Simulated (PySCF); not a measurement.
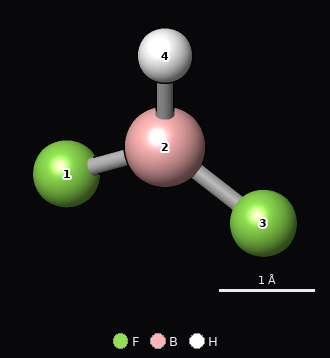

*The structure as given in the input (ball-and-stick view, seen at an oblique angle; atoms are numbered from 1 in the order of the input).*

Bond lengths as drawn: B–F 1.31 Å and B–H 1.19 Å.

Single-point calculation, with input and output: BHF2 (charge +1)

The run: single-point calculation of BHF2, charge +1, multiplicity 2. Method and program: wB97X-V/STO-3G, UKS (PySCF 2.14.0).

The geometry is that of the parent species in another charge or spin state. The geometry comes from this level: PBE0-D4/def2-TZVP.

## The program's output
```
WARN: HOMO -0.405619258473342 >= LUMO -0.405619258473342

converged SCF energy = -221.590066564604  <S^2> = 0.75694732  2S+1 = 2.0069353
Final energy -221.5900665646042
```

This output came from the following input.

## Input file (run.py)
```python
from pyscf import gto, dft

mol = gto.M(
    atom='F 1.154300 0.456900 -0.361900; B -0.001900 -0.031000 0.025200; F -1.095400 0.528700 -0.438900; H -0.057000 -0.954600 0.775600',
    basis='sto-3g',
    charge=1,
    max_memory=1860,
    spin=1,
    verbose=3,
)

calc0 = dft.UKS(mol, xc='wb97x-v')
calc0.nlcgrids.level = 1
calc0.grids.level = 5
calc0.conv_tol = 1e-10
calc0.kernel()
if not calc0.converged:
    calc0 = calc0.newton().run(calc0.mo_coeff, calc0.mo_occ)

e_tot = calc0.e_tot
print('Final energy', e_tot)
```

Launched with:
```bash
OMP_NUM_THREADS=1 python run.py
```

## Key numbers

| quantity | value |
| --- | --- |
| outcome | converged |
| total energy | −221.590067 hartree |
| basis functions | 16 |
| ⟨S²⟩ | 0.757 |
| hardware | 1 thread of Arm Neoverse V1, 24 GiB of memory available, shared host |
| wall time | 18 s |
| peak memory | 0.19 GiB |

## Remarks

The record of the run, not the program, notes: dipole of an ion depends on the origin.
